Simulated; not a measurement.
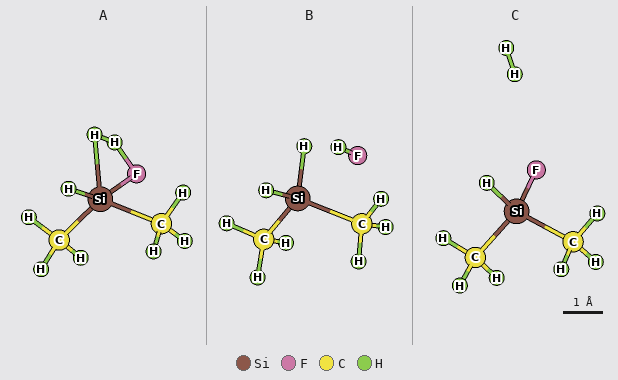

Three geometries of C2H9FSi: a saddle point and the two minima that it joins, in shuffled order. A ball-and-stick model, seen at a tilt. Sticks join atoms that are closer than about 1.2 times the sum of their covalent radii (a little more with hydrogen).

Stationary points at PBE0-D4/def2-TZVP, single-point energies with CCSD(T)/CBS (def2-TZVPP where no basis is named). The energies are electronic, without zero-point or thermal terms, and both ends are the minima reached downhill from the saddle, with any fragments still in contact. CCSD(T)/CBS stands for a frozen-core estimate: MP2 correlation extrapolated from def2-TZVPP and def2-QZVPP, CCSD(T) minus MP2 from the smaller set.

Question: Identify the saddle point and describe the reaction.

Answer: Frame A is the saddle point. Counted by bonded pieces, C holds C₂H₇FSi + H₂ and B holds C₂H₈Si + HF. From C over the saddle to B, bonds form: H–Si (4.35 → 1.72 → 1.51 Å), F–H (2.59 → 1.22 → 0.93 Å). Bonds break: F–Si (1.61 → 2.00 → 3.36 Å), H–H (0.75 → 0.95 → 1.66 Å). The saddle has one imaginary mode, 1031i cm⁻¹. With CCSD(T)/CBS the barrier is 2.67 eV from C and 1.47 eV from B, and B lies 1.20 eV above C.

Time and hardware: 3 of the runs behind this (PBE0-D4/def2-TZVP vibrational analysis; inputs of 13 atoms) needed 4.3 to 10 min of wall time each, on 4 threads of AMD EPYC. Launch command: `dft run in.yaml --threads 4 --pin off --events-out ev --progress --plain --max-ram 9574MiB`. The hosts were shared, so the times are rough. The program was a development build.
